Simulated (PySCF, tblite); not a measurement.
# C₅H₇NOSe: a rotation path, then NMR shifts on frames, part 2 of 2

tblite 0.8.0 and PySCF 2.14.0. Atoms count from 0. The steps go on from the part before.

### 5 Nuclear shieldings: image 4, PBE0/pcSseg-1

The job: settings as JSON, then the geometry in Å.

```
{"job": {"kind": "nmr", "xc": "PBE0", "basis": "pcSseg-1", "pop": false}, "charge": 0, "multiplicity": 1}
C     -2.613800     0.687700     0.403500
C     -1.550700    -0.395700     0.325800
O     -0.705000    -0.174700    -0.809700
C      0.598100    -0.172400    -0.605500
N      1.218300    -0.304800     0.504500
C      2.571900    -0.258500     0.367100
C      3.075900    -0.091600    -0.875700
Se     1.703100     0.041300    -2.146800
H     -3.250000     0.499800     1.264500
H     -2.151600     1.665900     0.511200
H     -3.225700     0.688900    -0.495000
H     -0.930200    -0.406800     1.225400
H     -2.014600    -1.379500     0.193700
H      3.157400    -0.356700     1.265000
H      4.112500    -0.034900    -1.150000
```

Level: GIAO PBE0/pcSseg-1 NMR shielding, non-relativistic, gas phase.

The program printed:

```text
coarse grid: 60840 points
cycle   1  E = -2725.2184825105  dE =  4.005e-01  |g| = 8.927e-01  |ddm| = 3.784e+00
cycle   2  E = -2725.1355070738  dE =  8.298e-02  |g| = 9.807e-01  |ddm| = 1.072e+00
cycle   3  E = -2725.2894916494  dE = -1.540e-01  |g| = 2.320e-01  |ddm| = 8.561e-01
cycle   4  E = -2725.3001553243  dE = -1.066e-02  |g| = 9.224e-02  |ddm| = 2.627e-01
cycle   5  E = -2725.3019526759  dE = -1.797e-03  |g| = 2.704e-02  |ddm| = 8.872e-02
cycle   6  E = -2725.3020771259  dE = -1.245e-04  |g| = 4.937e-03  |ddm| = 1.882e-02
cycle   7  E = -2725.3020819676  dE = -4.842e-06  |g| = 1.556e-03  |ddm| = 5.270e-03
final grid: 128920 points
cycle   8  E = -2725.3020728511  dE =  1.103e-06  |g| = 2.560e-03  |ddm| = 4.302e-03
cycle   9  E = -2725.3020681768  dE =  4.674e-06  |g| = 4.879e-03  |ddm| = 7.728e-03
cycle  10  E = -2725.3020746042  dE = -6.427e-06  |g| = 4.534e-04  |ddm| = 5.149e-03
cycle  11  E = -2725.3020746526  dE = -4.848e-08  |g| = 6.973e-05  |ddm| = 3.527e-04
cycle  12  E = -2725.3020746536  dE = -9.304e-10  |g| = 1.632e-05  |ddm| = 5.862e-05
converged SCF energy = -2725.3020746536

GIAO shielding tensors (ppm)
atom      isotropic    diamagn.    paramagn.     s11        s22        s33       span
  0 C      169.251     247.045     -77.795    152.082    169.970    185.699     33.617
  1 C      118.652     246.391    -127.739     80.218    105.833    169.905     89.687
  2 O      175.937     399.433    -223.496     63.946    207.647    256.218    192.273
  3 C       -3.998     250.663    -254.661    -56.890     11.610     33.287     90.176
  4 N      -17.763     332.567    -350.330   -241.822    -11.835    200.368    442.190
  5 C       46.399     248.741    -202.342    -33.656     60.469    112.384    146.040
  6 C       61.303     260.129    -198.826    -22.676     83.710    122.874    145.550
  7 Se    1233.653    2997.814   -1764.161    754.318   1440.337   1506.304    751.986
  8 H       30.650      27.559       3.091     26.394     27.660     37.897     11.503
  9 H       30.302      30.168       0.134     26.370     29.288     35.247      8.877
 10 H       30.050      28.475       1.574     26.064     28.337     35.747      9.683
 11 H       25.634      31.322      -5.688     19.458     28.274     29.171      9.712
 12 H       27.595      29.918      -2.323     22.559     27.298     32.928     10.370
 13 H       24.634      29.011      -4.377     20.898     23.912     29.093      8.195
 14 H       24.985      30.432      -5.447     22.056     24.414     28.486      6.430
```

Run time: 39 s. Hardware: 1 thread of Intel Xeon Platinum 8259CL at 2.50GHz, shared host; peak memory 0.97 GiB.

This run: δ C3 190.9, C5 140.5, C6 125.6, C1 68.3, H13 7.08, H14 6.73 ppm.

### 6 NMR shieldings: image 6, PBE0/pcSseg-1

The job: settings as JSON, then the geometry in Å.

```
{"job": {"kind": "nmr", "xc": "PBE0", "basis": "pcSseg-1", "pop": false}, "charge": 0, "multiplicity": 1}
C     -2.775500     0.591200     0.337700
C     -1.466600    -0.173400     0.424000
O     -0.650700     0.154800    -0.704800
C      0.648600    -0.029000    -0.562100
N      1.269900    -0.407100     0.489300
C      2.618400    -0.479600     0.312600
C      3.114400    -0.165500    -0.905000
Se     1.741600     0.314800    -2.088400
H     -3.389800     0.336000     1.197100
H     -2.591000     1.662500     0.338800
H     -3.313600     0.333300    -0.570800
H     -0.917200     0.077700     1.336800
H     -1.647100    -1.255100     0.414600
H      3.208100    -0.781100     1.161200
H      4.146000    -0.171500    -1.202800
```

Method: GIAO PBE0/pcSseg-1 NMR shielding, non-relativistic, gas phase.

The program printed:

```text
coarse grid: 60840 points
cycle   1  E = -2725.2197536662  dE =  3.991e-01  |g| = 8.926e-01  |ddm| = 3.790e+00
cycle   2  E = -2725.1356598841  dE =  8.409e-02  |g| = 9.836e-01  |ddm| = 1.069e+00
cycle   3  E = -2725.2906229535  dE = -1.550e-01  |g| = 2.327e-01  |ddm| = 8.541e-01
cycle   4  E = -2725.3013684332  dE = -1.075e-02  |g| = 9.209e-02  |ddm| = 2.617e-01
cycle   5  E = -2725.3031608704  dE = -1.792e-03  |g| = 2.710e-02  |ddm| = 8.850e-02
cycle   6  E = -2725.3032858270  dE = -1.250e-04  |g| = 4.903e-03  |ddm| = 1.869e-02
cycle   7  E = -2725.3032905521  dE = -4.725e-06  |g| = 1.591e-03  |ddm| = 5.306e-03
final grid: 128920 points
cycle   8  E = -2725.3033155252  dE =  1.234e-06  |g| = 2.667e-03  |ddm| = 4.387e-03
cycle   9  E = -2725.3033102563  dE =  5.269e-06  |g| = 5.144e-03  |ddm| = 8.085e-03
cycle  10  E = -2725.3033174489  dE = -7.193e-06  |g| = 4.384e-04  |ddm| = 5.377e-03
cycle  11  E = -2725.3033174940  dE = -4.514e-08  |g| = 6.986e-05  |ddm| = 3.379e-04
cycle  12  E = -2725.3033174950  dE = -9.391e-10  |g| = 1.723e-05  |ddm| = 5.964e-05
converged SCF energy = -2725.3033174950

GIAO shielding tensors (ppm)
atom      isotropic    diamagn.    paramagn.     s11        s22        s33       span
  0 C      169.843     246.448     -76.605    154.366    169.449    185.714     31.348
  1 C      117.640     246.493    -128.853     84.854    103.179    164.886     80.032
  2 O      174.753     399.641    -224.888     57.117    221.822    245.320    188.203
  3 C       -3.294     250.821    -254.115    -55.475      9.833     35.761     91.235
  4 N      -22.803     332.514    -355.317   -244.892    -19.663    196.145    441.038
  5 C       45.894     248.916    -203.022    -33.785     59.731    111.737    145.522
  6 C       60.730     260.433    -199.703    -24.120     83.531    122.779    146.899
  7 Se    1231.390    2997.699   -1766.309    751.966   1437.720   1504.483    752.516
  8 H       30.557      27.219       3.338     26.230     27.778     37.663     11.434
  9 H       30.227      29.290       0.936     26.352     28.660     35.668      9.316
 10 H       30.030      28.394       1.636     26.041     28.311     35.739      9.699
 11 H       26.383      31.706      -5.323     20.265     28.882     30.002      9.737
 12 H       27.537      30.822      -3.285     22.785     27.281     32.546      9.761
 13 H       24.610      28.978      -4.368     20.866     23.919     29.045      8.179
 14 H       24.940      30.463      -5.523     22.019     24.384     28.416      6.398
```

Wall time 39 s (1 thread of Intel Xeon Platinum 8259CL at 2.50GHz, shared host); peak memory 0.97 GiB.

Key values: δ C3 190.2, C5 141.0, C6 126.2, C1 69.3, H13 7.11, H14 6.78 ppm.

### 7 Nuclear shieldings: image 8, PBE0/pcSseg-1

The job: settings as JSON, then the geometry in Å.

```
{"job": {"kind": "nmr", "xc": "PBE0", "basis": "pcSseg-1", "pop": false}, "charge": 0, "multiplicity": 1}
C     -2.836900     0.455700     0.261200
C     -1.399700     0.070200     0.557000
O     -0.597500     0.440100    -0.566000
C      0.678300     0.111300    -0.496800
N      1.261400    -0.527100     0.444500
C      2.591700    -0.707400     0.215000
C      3.108500    -0.207800    -0.929600
Se     1.788500     0.643000    -1.952600
H     -3.465000     0.198000     1.108700
H     -2.906300     1.524400     0.077100
H     -3.193000    -0.071800    -0.619500
H     -1.020300     0.590500     1.444000
H     -1.297600    -1.007800     0.724300
H      3.153100    -1.239600     0.963300
H      4.130500    -0.263700    -1.252600
```

Method: GIAO PBE0/pcSseg-1 NMR shielding, non-relativistic, gas phase.

The program printed:

```text
coarse grid: 60840 points
cycle   1  E = -2725.2206937733  dE =  4.076e-01  |g| = 8.928e-01  |ddm| = 3.796e+00
cycle   2  E = -2725.1364696927  dE =  8.422e-02  |g| = 9.841e-01  |ddm| = 1.067e+00
cycle   3  E = -2725.2915953870  dE = -1.551e-01  |g| = 2.326e-01  |ddm| = 8.525e-01
cycle   4  E = -2725.3023240463  dE = -1.073e-02  |g| = 9.202e-02  |ddm| = 2.613e-01
cycle   5  E = -2725.3041170472  dE = -1.793e-03  |g| = 2.702e-02  |ddm| = 8.851e-02
cycle   6  E = -2725.3042412681  dE = -1.242e-04  |g| = 4.878e-03  |ddm| = 1.857e-02
cycle   7  E = -2725.3042459274  dE = -4.659e-06  |g| = 1.606e-03  |ddm| = 5.309e-03
final grid: 128920 points
cycle   8  E = -2725.3042736215  dE =  1.307e-06  |g| = 2.711e-03  |ddm| = 4.377e-03
cycle   9  E = -2725.3042681248  dE =  5.497e-06  |g| = 5.246e-03  |ddm| = 8.203e-03
cycle  10  E = -2725.3042756189  dE = -7.494e-06  |g| = 4.322e-04  |ddm| = 5.447e-03
cycle  11  E = -2725.3042756628  dE = -4.385e-08  |g| = 6.965e-05  |ddm| = 3.317e-04
cycle  12  E = -2725.3042756637  dE = -9.331e-10  |g| = 1.782e-05  |ddm| = 6.020e-05
converged SCF energy = -2725.3042756637

GIAO shielding tensors (ppm)
atom      isotropic    diamagn.    paramagn.     s11        s22        s33       span
  0 C      170.180     246.284     -76.105    155.027    169.804    185.708     30.682
  1 C      116.912     246.249    -129.337     87.466    101.210    162.060     74.594
  2 O      173.243     399.870    -226.628     53.786    227.201    238.741    184.955
  3 C       -2.641     251.071    -253.712    -54.363      9.354     37.085     91.447
  4 N      -24.391     332.506    -356.896   -243.356    -23.212    193.395    436.751
  5 C       45.584     248.976    -203.392    -33.923     59.240    111.436    145.359
  6 C       60.479     260.511    -200.032    -24.760     83.594    122.602    147.362
  7 Se    1235.242    2997.675   -1762.432    752.854   1442.256   1510.617    757.763
  8 H       30.526      27.093       3.433     26.192     27.764     37.622     11.430
  9 H       30.097      28.696       1.401     26.095     28.493     35.703      9.608
 10 H       30.126      28.790       1.335     26.201     28.441     35.737      9.536
 11 H       27.328      31.459      -4.131     22.402     27.782     31.800      9.398
 12 H       27.086      31.558      -4.471     21.847     28.125     31.287      9.440
 13 H       24.608      28.973      -4.365     20.872     23.927     29.025      8.154
 14 H       24.934      30.488      -5.554     22.006     24.394     28.403      6.398
```

It took 37 s on 1 thread of Intel Xeon Platinum 8259CL at 2.50GHz, shared host; peak memory 0.97 GiB.

In short: δ C3 189.6, C5 141.3, C6 126.4, C1 70.0, H13 7.11, H14 6.78 ppm.

### 8 Run by run: NMR shifts

Shifts (ppm) of some atoms, chosen among heavy atoms and hydrogens apart, with basis size and wall time:

```tsv
frame	C1	C0	H11	H9	O2	N4	Se7	functions	time
image 0	69.9	15.5	4.98	2.70	163.0	289.9	533	195	54 s
image 2	68.7	17.3	5.72	1.63	162.1	284.7	528	195	41 s
image 4	68.3	17.7	6.08	1.42	160.1	285.5	525	195	39 s
image 6	69.3	17.1	5.33	1.49	161.3	290.5	527	195	39 s
image 8	70.0	16.7	4.39	1.62	162.8	292.1	523	195	37 s
```

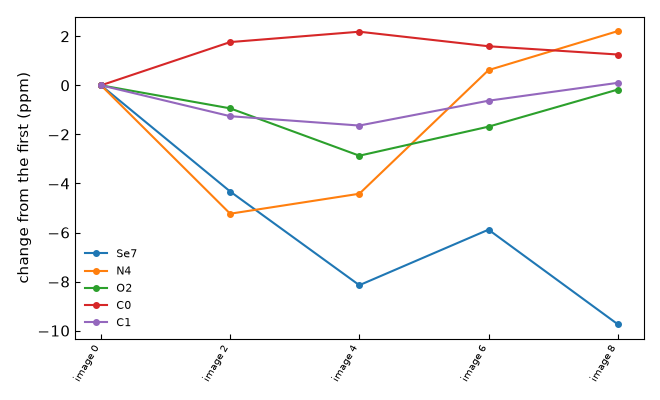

How five of the tabulated atoms move from run to run.

### 9 Outcome

The summary covers parts 1 to 2.

| quantity | value |
| --- | --- |
| barrier | 0.051 eV (1.2 kcal/mol) at image 4 |
| end to end (GFN2-xTB) | 0.031 eV |
| 13C shifts against TMS (PBE0/pcSseg-1, image 0) | 190.1, 141.0, 126.6, 69.9, 15.5 ppm |
| 1H shifts against TMS (PBE0/pcSseg-1, image 0) | 7.10, 6.79, 4.98, 4.30, 2.70, 1.19, 0.86 ppm |
| 17O shifts against H2O (PBE0/pcSseg-1, image 0) | 163.0 ppm |
| 15N shifts against NH3 (PBE0/pcSseg-1, image 0) | 289.9 ppm |
| 77Se shifts against Me2Se (PBE0/pcSseg-1, image 0) | 533 ppm |
| potential on the surface of density 0.002 e/bohr³, 1st and 99th percentile | -1.18 V and 1.00 V |
| range of the shift of Se7 | 523 to 533 ppm |

Along the band the dihedral turns by 109°, and the top (dihedral 129°) lies 1.2 kcal/mol above the start (GFN2-xTB, rough), so at room temperature this motion is fast. Ends this close can change order at a higher level. The top was not checked by a frequency run. Shifts at one fixed geometry are not the observed spectrum, which averages over the motion. In the first frame run (image 0): The largest span, 767 ppm, is at Se7, where the paramagnetic term is -1772 ppm. NICS(1)zz of -19 ppm above the planar ring from C3 marks a diatropic (aromatic) ring current. By nearest atom (PBE0/pcSseg-1), the HOMO sits on Se7 20 %; C5, C6 about 19 % each and the LUMO on C3, C6 about 22 % each; Se7 18 %. In ppm, Se7 moves most: its shift spreads over 10 ppm, from 523 (image 8) to 533 (image 0). Spin-orbit coupling is left out, which matters for shieldings and couplings at and beside the heavy atoms.
